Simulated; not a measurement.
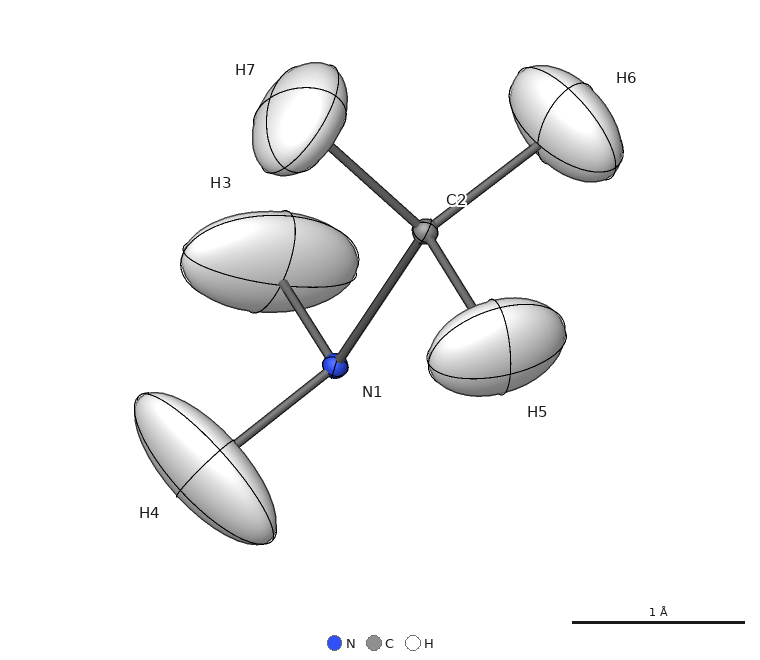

Displacement ellipsoids at the 50 % level, enlarged 2 times, from the internal vibrations of the free molecule (harmonic, no overall translation or rotation; no half-axis is drawn under 0.075 Å). Vibrations computed with RKS PBE0-D4/def2-TZVP. Temperature: 298 K.

Question. Which atom has the largest mean-square displacement?

Answer. H3, H4, with U_eq = 0.0170 Å².

Question. Does H3 move more along its bond or across it?

Answer. Across it: the root-mean-square amplitude is 0.068 Å along the bond and up to 0.184 Å across, since bending and torsion are softer than stretching.

Give the displacement parameters, one line for each set of equivalent atoms.

```json
{"atom": "N1", "U_eq (Å²)": "0.00037", "rms amplitudes (Å)": "0.015, 0.016, 0.025"}
{"atom": "C2", "U_eq (Å²)": "0.00045", "rms amplitudes (Å)": "0.017, 0.018, 0.027"}
{"atom": "H3, H4", "U_eq (Å²)": "0.0170", "rms amplitudes (Å)": "0.067, 0.113, 0.184"}
{"atom": "H5, H6", "U_eq (Å²)": "0.0119", "rms amplitudes (Å)": "0.072, 0.109, 0.136"}
{"atom": "H7", "U_eq (Å²)": "0.0108", "rms amplitudes (Å)": "0.073, 0.109, 0.123"}
```

Time and hardware: the PBE0-D4/def2-TZVP vibrational analysis behind this (7 atoms in its input) needed 14 s of wall time on 4 threads (processor not recorded). The program was a development build.
